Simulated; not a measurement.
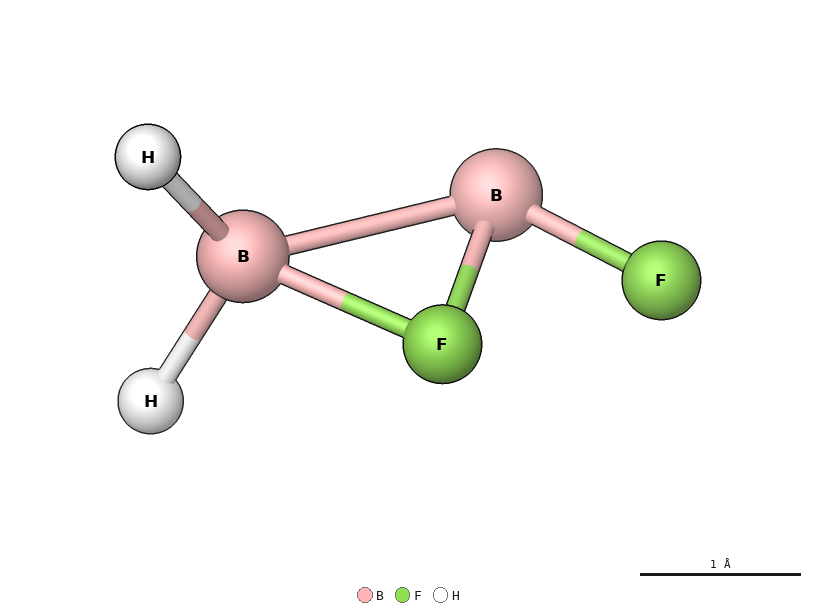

The structure as it stands in the input.

Input:

```yaml
crystal:
  periodic: [false, false, false]
  atoms:
    - {symbol: B, position_ang: [-0.380296, 0.716966, -0.312224]}
    - {symbol: B, position_ang: [0.357931, -0.674761, 0.293864]}
    - {symbol: F, position_ang: [-0.062117, 0.329834, 1.037773]}
    - {symbol: F, position_ang: [0.687962, -0.792918, 1.570274]}
    - {symbol: H, position_ang: [-1.569903, 0.830981, -0.337332]}
    - {symbol: H, position_ang: [0.264090, 1.630714, -0.734735]}
basis:
  gaussian: {orbitals: def2-SVP}
hamiltonian: {xc: pbe, dispersion: d4}
relax: {f_tol: 0.03, max_steps: 250}
```

Command:

```sh
dft run in.yaml --threads 2 --pin off --events-out ev --progress --plain --max-ram 4352MiB
```

Output (its end):

```
720 factors; their error is unknown
mean field -6807.99411659 eV, -250.1891691605 hartree, gradient 1.1e-5 eV, S^2 0.000000; 1 other end points of the search recorded, 0 dependent functions left out
the calculation of the forces begins
reference -6807.99414691 eV, -250.1891702749 hartree; 15, 15 occupied and 51, 51 virtual orbitals, 720 factors
Total energy: -6808.06242708 eV, -250.1916795246 hartree
Atom 0 at    -0.423234     0.711870    -0.471965 Å, force    -0.000221     0.000199    -0.001083 eV/Å
Atom 1 at     0.173332    -0.012875     0.941241 Å, force     0.001630    -0.001581     0.002792 eV/Å
Atom 2 at     0.110256     0.595486     2.129058 Å, force    -0.000059    -0.001131    -0.001657 eV/Å
Atom 3 at     0.734300    -1.225420     0.931728 Å, force    -0.001354     0.002192     0.000094 eV/Å
Atom 4 at    -1.574013     0.557011    -0.835955 Å, force     0.000416     0.000066     0.000216 eV/Å
Atom 5 at     0.277027     1.414744    -1.176487 Å, force    -0.000412     0.000255    -0.000363 eV/Å
Dipole moment:    -0.075053     0.091080    -0.177586 e Å
```

Run time: the run behind this (6 atoms in its input) took 11 s of wall time on 2 threads of Arm Neoverse V2. The host was shared with other jobs. The program was a development build.
